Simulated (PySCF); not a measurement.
# CH₆FNSi: NMR shifts at several levels of theory, part 2 of 2

PySCF 2.14.0. Atoms count from 0.

## Step 9: Nuclear shieldings: PBE0/aug-cc-pVDZ

The job: settings as JSON, then the geometry in Å.

```
{"job": {"kind": "nmr", "xc": "PBE0", "basis": "aug-cc-pVDZ", "pop": true}, "charge": 0, "multiplicity": 1}
C     -1.405749     0.210899     0.149006
N     -0.198694    -0.091685    -0.585193
Si     1.356056    -0.290312     0.090025
F      2.098077     1.110037     0.481652
H     -1.686176     1.279143     0.109504
H     -1.269690    -0.048844     1.210329
H     -2.263110    -0.377497    -0.218852
H     -0.273308     0.047076    -1.586915
H      1.227312    -1.039937     1.367551
H      2.217654    -0.950089    -0.925815
```

With the program's defaults for keys left out, this is: GIAO PBE0/aug-cc-pVDZ NMR shielding, non-relativistic, gas phase.

The log of the run:

```text
coarse grid: 8584 points
cycle   1  E = -485.4951701509  dE =  1.884e-01  |g| = 5.640e-01  |ddm| = 6.415e+00
cycle   2  E = -485.4213121636  dE =  7.386e-02  |g| = 8.728e-01  |ddm| = 1.907e+00
cycle   3  E = -485.5551278320  dE = -1.338e-01  |g| = 4.447e-02  |ddm| = 1.054e+00
cycle   4  E = -485.5553646044  dE = -2.368e-04  |g| = 2.828e-02  |ddm| = 1.167e-01
cycle   5  E = -485.5555301508  dE = -1.655e-04  |g| = 6.106e-03  |ddm| = 4.522e-02
cycle   6  E = -485.5555380904  dE = -7.940e-06  |g| = 1.714e-03  |ddm| = 1.067e-02
final grid: 77968 points
cycle   7  E = -485.5637906276  dE = -1.019e-05  |g| = 5.999e-03  |ddm| = 6.546e-02
cycle   8  E = -485.5637808271  dE =  9.801e-06  |g| = 8.951e-03  |ddm| = 2.145e-02
cycle   9  E = -485.5637989445  dE = -1.812e-05  |g| = 5.648e-04  |ddm| = 1.250e-02
cycle  10  E = -485.5637990082  dE = -6.371e-08  |g| = 1.615e-04  |ddm| = 1.092e-03
cycle  11  E = -485.5637990129  dE = -4.717e-09  |g| = 4.589e-05  |ddm| = 2.538e-04
cycle  12  E = -485.5637990132  dE = -3.396e-10  |g| = 1.786e-05  |ddm| = 9.040e-05
converged SCF energy = -485.5637990132

GIAO shielding tensors (ppm)
atom      isotropic    diamagn.    paramagn.     s11        s22        s33       span
  0 C      164.418     204.951     -40.533    144.307    151.726    197.221     52.913
  1 N      226.590     283.077     -56.487    190.807    232.990    255.974     65.167
  2 Si     429.366     882.876    -453.510    398.643    440.113    449.343     50.700
  3 F      345.606     472.188    -126.582    286.724    354.129    395.965    109.241
  4 H       28.399      25.476       2.923     23.489     26.540     35.168     11.679
  5 H       28.640      27.762       0.878     25.090     27.317     33.513      8.424
  6 H       28.507      27.058       1.450     23.746     26.563     35.214     11.468
  7 H       30.030      34.479      -4.450     22.660     28.889     38.541     15.881
  8 H       26.369      26.845      -0.477     22.960     25.094     31.052      8.093
  9 H       26.396      26.316       0.080     22.623     24.755     31.809      9.186
```

It took 11 s on 1 thread of Arm Neoverse V2, shared host; peak memory 0.7 GiB.

In short: δ C0 30.7, N1 43.3, Si2 -12.6, F3 -151.5, H8 5.01, H4 2.88 ppm (means over like atoms).

## Step 10: Shielding tensors: PBE0/IGLO-III

The job, as its differences from that of step 9:

```diff
@@ -1,2 +1,2 @@
-{"job": {"kind": "nmr", "xc": "PBE0", "basis": "aug-cc-pVDZ", "pop": true}, "charge": 0, "multiplicity": 1}
+{"job": {"kind": "nmr", "xc": "PBE0", "basis": "IGLO-III", "pop": true}, "charge": 0, "multiplicity": 1}
 C     -1.405749     0.210899     0.149006
```

Level: GIAO PBE0/IGLO-III NMR shielding, non-relativistic, gas phase.

The log of the run:

```text
coarse grid: 8584 points
cycle   1  E = -485.5788909995  dE =  1.359e-01  |g| = 6.319e-01  |ddm| = 2.050e+00
cycle   2  E = -485.4938183334  dE =  8.507e-02  |g| = 9.845e-01  |ddm| = 7.278e-01
cycle   3  E = -485.6450086544  dE = -1.512e-01  |g| = 5.685e-02  |ddm| = 4.410e-01
cycle   4  E = -485.6452878659  dE = -2.792e-04  |g| = 3.557e-02  |ddm| = 3.899e-02
cycle   5  E = -485.6455162678  dE = -2.284e-04  |g| = 8.834e-03  |ddm| = 2.016e-02
cycle   6  E = -485.6455311156  dE = -1.485e-05  |g| = 1.966e-03  |ddm| = 4.755e-03
cycle   7  E = -485.6455318782  dE = -7.626e-07  |g| = 4.407e-04  |ddm| = 9.907e-04
final grid: 77968 points
cycle   8  E = -485.6499034367  dE = -5.518e-05  |g| = 6.432e-03  |ddm| = 2.741e-02
cycle   9  E = -485.6498971021  dE =  6.335e-06  |g| = 8.240e-03  |ddm| = 7.358e-03
cycle  10  E = -485.6499118858  dE = -1.478e-05  |g| = 8.088e-04  |ddm| = 4.256e-03
cycle  11  E = -485.6499119957  dE = -1.099e-07  |g| = 3.279e-04  |ddm| = 4.706e-04
cycle  12  E = -485.6499120166  dE = -2.084e-08  |g| = 6.147e-05  |ddm| = 1.461e-04
cycle  13  E = -485.6499120170  dE = -4.324e-10  |g| = 2.964e-05  |ddm| = 3.109e-05
converged SCF energy = -485.6499120170

GIAO shielding tensors (ppm)
atom      isotropic    diamagn.    paramagn.     s11        s22        s33       span
  0 C      151.329     247.998     -96.670    128.602    139.901    185.483     56.881
  1 N      212.126     309.534     -97.408    170.752    219.347    246.278     75.526
  2 Si     372.544     887.911    -515.367    345.129    380.105    392.397     47.268
  3 F      322.814     473.021    -150.207    253.746    334.080    380.615    126.869
  4 H       28.476      28.977      -0.501     23.587     26.611     35.229     11.643
  5 H       28.671      30.065      -1.394     25.186     27.409     33.418      8.233
  6 H       28.613      28.373       0.240     23.896     26.688     35.256     11.360
  7 H       30.011      31.005      -0.995     22.743     29.004     38.284     15.541
  8 H       26.390      29.423      -3.033     23.220     25.149     30.802      7.582
  9 H       26.465      28.616      -2.151     22.939     24.895     31.561      8.622
```

It took 16 s on 1 thread of Arm Neoverse V2, shared host; peak memory 0.9 GiB.

This run: δ C0 32.4, N1 48.4, Si2 -27.2, F3 -148.2, H8 4.95, H4 2.79 ppm (means over like atoms).

## Step 11: Shielding tensors: PBE0/pcSseg-0

The job, as its differences from that of step 10:

```diff
@@ -1,2 +1,2 @@
-{"job": {"kind": "nmr", "xc": "PBE0", "basis": "IGLO-III", "pop": true}, "charge": 0, "multiplicity": 1}
+{"job": {"kind": "nmr", "xc": "PBE0", "basis": "pcSseg-0", "pop": true}, "charge": 0, "multiplicity": 1}
 C     -1.405749     0.210899     0.149006
```

Method: GIAO PBE0/pcSseg-0 NMR shielding, non-relativistic, gas phase.

The log of the run:

```text
coarse grid: 8584 points
cycle   1  E = -484.6751485150  dE =  1.482e-01  |g| = 5.680e-01  |ddm| = 2.896e+00
cycle   2  E = -484.6246781469  dE =  5.047e-02  |g| = 8.190e-01  |ddm| = 1.431e+00
cycle   3  E = -484.7333257225  dE = -1.086e-01  |g| = 4.362e-02  |ddm| = 8.494e-01
cycle   4  E = -484.7335806474  dE = -2.549e-04  |g| = 2.796e-02  |ddm| = 7.165e-02
cycle   5  E = -484.7337342488  dE = -1.536e-04  |g| = 4.691e-03  |ddm| = 2.936e-02
cycle   6  E = -484.7337395987  dE = -5.350e-06  |g| = 9.209e-04  |ddm| = 6.496e-03
final grid: 77968 points
cycle   7  E = -484.7388962553  dE = -7.242e-06  |g| = 4.743e-03  |ddm| = 1.200e-02
cycle   8  E = -484.7388940103  dE =  2.245e-06  |g| = 5.984e-03  |ddm| = 9.388e-03
cycle   9  E = -484.7389001561  dE = -6.146e-06  |g| = 2.478e-04  |ddm| = 5.421e-03
cycle  10  E = -484.7389001691  dE = -1.295e-08  |g| = 8.099e-05  |ddm| = 3.023e-04
cycle  11  E = -484.7389001706  dE = -1.573e-09  |g| = 1.479e-05  |ddm| = 8.479e-05
cycle  12  E = -484.7389001707  dE = -5.423e-11  |g| = 4.130e-06  |ddm| = 2.140e-05
converged SCF energy = -484.7389001707

GIAO shielding tensors (ppm)
atom      isotropic    diamagn.    paramagn.     s11        s22        s33       span
  0 C      158.356     243.394     -85.038    136.033    146.423    192.614     56.581
  1 N      236.353     329.901     -93.548    209.680    236.348    263.030     53.350
  2 Si     372.381     875.650    -503.270    322.790    378.078    416.275     93.484
  3 F      358.517     474.445    -115.928    288.873    325.088    461.589    172.716
  4 H       29.958      28.307       1.651     24.877     27.988     37.010     12.133
  5 H       30.173      28.901       1.272     25.928     28.715     35.877      9.949
  6 H       29.890      28.380       1.509     24.687     27.750     37.233     12.546
  7 H       32.802      33.454      -0.652     24.177     30.344     43.885     19.708
  8 H       27.486      28.990      -1.504     23.155     25.978     33.325     10.170
  9 H       27.416      28.769      -1.353     22.857     25.444     33.948     11.091
```

Run time: 3.5 s. Hardware: 1 thread of Arm Neoverse V2, shared host; peak memory 0.44 GiB.

In short: δ C0 35.2, N1 29.7, Si2 -23.9, F3 -180.1, H8 5.38, H4 2.83 ppm (means over like atoms).

## Step 12: Run by run: NMR shifts

Shifts (ppm), means over like atoms, with basis size and wall time:

```tsv
run	C0	H8	H4	H7	N1	Si2	F3	functions	time
PBE0/6-31G*	31.1	5.02	2.65	0.85	35.5	-1.7	-132.2	72	4.8 s
PBE0/6-311+G(2d,p)	31.2	5.00	2.76	1.23	48.0	-22.2	-152.4	152	11 s
PBE0/def2-SVP	29.9	4.65	2.52	0.88	41.9	-26.7	-119.3	90	5.5 s
PBE0/def2-TZVP	32.1	4.98	2.73	1.21	50.5	-25.3	-142.3	166	13 s
PBE0/cc-pVDZ	31.5	4.60	2.68	0.93	46.1	-18.8	-137.8	90	5.8 s
PBE0/cc-pVTZ	31.8	4.80	2.74	1.29	48.8	-13.8	-144.0	208	17 s
PBE0/aug-cc-pVDZ	30.7	5.01	2.88	1.37	43.3	-12.6	-151.5	150	11 s
PBE0/IGLO-III	32.4	4.95	2.79	1.36	48.4	-27.2	-148.2	209	16 s
PBE0/pcSseg-0	35.2	5.38	2.83	0.03	29.7	-23.9	-180.1	52	3.5 s
```

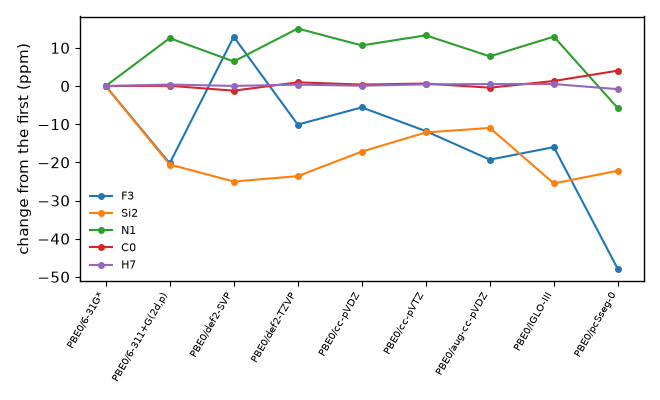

How five of the tabulated atoms move from run to run.

## Step 13: Summary of results

This closing draws on all 2 parts.

| quantity | value |
| --- | --- |
| point group | C1 |
| rotational constants (main isotopes) | 12.86, 3.34, 2.98 GHz |
| 13C shifts against TMS (PBE0/6-31G*) | 31.1 ppm |
| 1H shifts against TMS (PBE0/6-31G*, means over atoms taken as alike) | 5.02, 2.65, 0.85 ppm |
| 15N shifts against NH3 (PBE0/6-31G*) | 35.5 ppm |
| 29Si shifts against TMS (PBE0/6-31G*) | -1.7 ppm |
| 19F shifts against CFCl3 (PBE0/6-31G*) | -132.2 ppm |
| range of the shift of F3 | -180.1 to -119.3 ppm |

What this shows: Single values in the summary come from the first run of each kind that ended normally (PBE0/6-31G*), which need not be the best level. Over 22 steps the energy fell by 0.306 eV; of the close pairs, C0–H5 changed most, 1.058 to 1.101 Å. No frequency check was run at this level, so the end point may be a saddle. At PBE0/6-31G*: The largest span, 130 ppm, is at F3, where the paramagnetic term is -138 ppm. Across the 9 runs the shift of F3 moves most, between -180.1 (PBE0/pcSseg-0) and -119.3 ppm (PBE0/def2-SVP). Part of that comes from the computed reference.
